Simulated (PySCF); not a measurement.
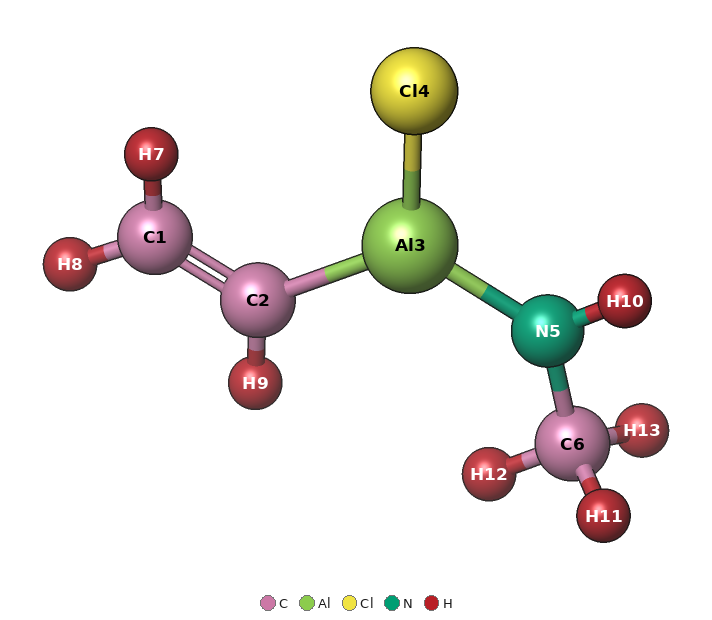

The geometry was computed by an optimisation with GFN2-xTB. No frequency run is at hand to confirm it as a minimum. Method: B3LYP/pcJ-1 indirect spin-spin coupling, non-relativistic, gas phase (PySCF 2.14.0). Isotopes: 27Al, 13C, 1H, 15N.

Give the spin–spin coupling constants of these pairs, with the number of bonds between them: Al3/N5, N5/H10, N5/C6, C2/N5, N5/H12, C1/N5, N5/H9.

```json
{"pair": "Al3, N5", "bonds apart": "1", "J (Hz)": "−59.5"}
{"pair": "N5, H10", "bonds apart": "1", "J (Hz)": "−74.7"}
{"pair": "N5, C6", "bonds apart": "1", "J (Hz)": "−8.0"}
{"pair": "C2, N5", "bonds apart": "2", "J (Hz)": "−7.4"}
{"pair": "N5, H12", "bonds apart": "2", "J (Hz)": "−1.3"}
{"pair": "C1, N5", "bonds apart": "3", "J (Hz)": "−1.2"}
{"pair": "N5, H9", "bonds apart": "3", "J (Hz)": "0.6"}
```

The geometry is semi-empirical. Around Al such bond lengths and angles can be off by a tenth of an ångström or more and by several degrees, and values that hang on the shape move with them.

The B3LYP/pcJ-1 indirect spin-spin coupling run behind this (13 atoms in its input) took 44 s on one thread of Arm Neoverse V1, with a peak memory of 0.93 GiB. The host was shared, so the time is rough.
